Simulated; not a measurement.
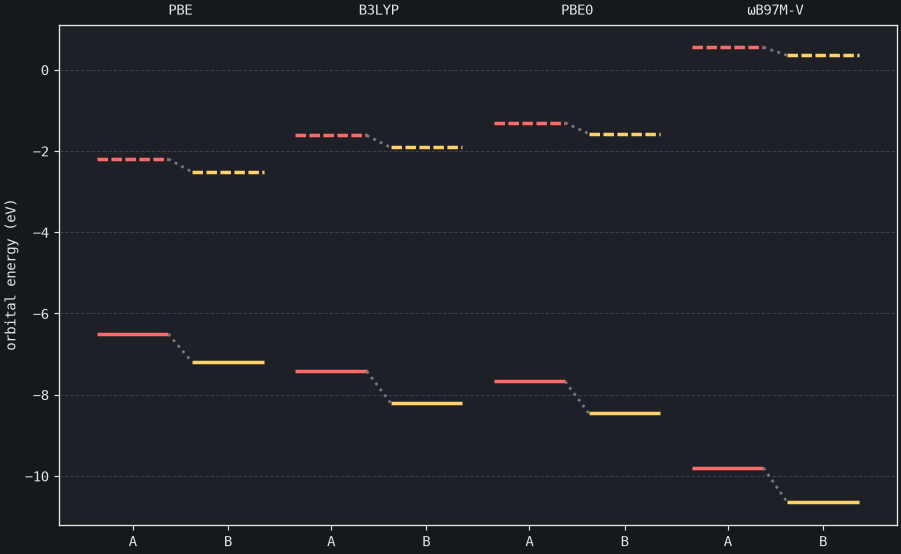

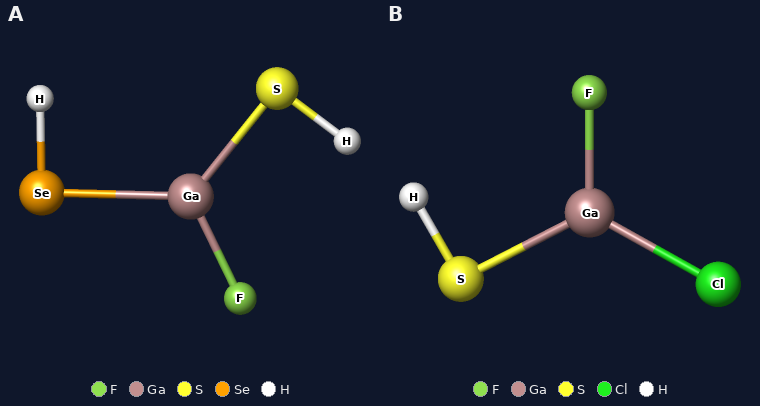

One change: A, GaH₂SeSF (SMILES [F][Ga]([SH])[SeH]), becomes B, GaHSClF (SMILES [F][Ga]([SH])[Cl]). SeH on Ga is replaced by Cl. HOMO (solid) and LUMO (dashed) computed in def2-TZVPP at PBE0-D4/def2-TZVP geometries, both minima by their frequencies, gas phase. Empty levels above zero depend strongly on the basis.

**What does the change do to HOMO and LUMO?**

PBE: the HOMO falls by 0.70 eV, the LUMO falls by 0.32 eV, and the separation goes from 4.31 to 4.68 eV. B3LYP: the HOMO falls by 0.78 eV, the LUMO falls by 0.29 eV, and the separation goes from 5.80 to 6.29 eV. PBE0: the HOMO falls by 0.78 eV, the LUMO falls by 0.27 eV, and the separation goes from 6.37 to 6.88 eV. ωB97M-V: the HOMO falls by 0.84 eV, the LUMO falls by 0.20 eV, and the separation goes from 10.36 to 11.00 eV.

**Do the functionals agree on the effect?**

They agree on the direction for both levels; the HOMO shift lies between −0.84 and −0.70 eV and the LUMO shift between −0.32 and −0.20 eV, while the separations themselves differ by up to 6.3 eV between functionals.
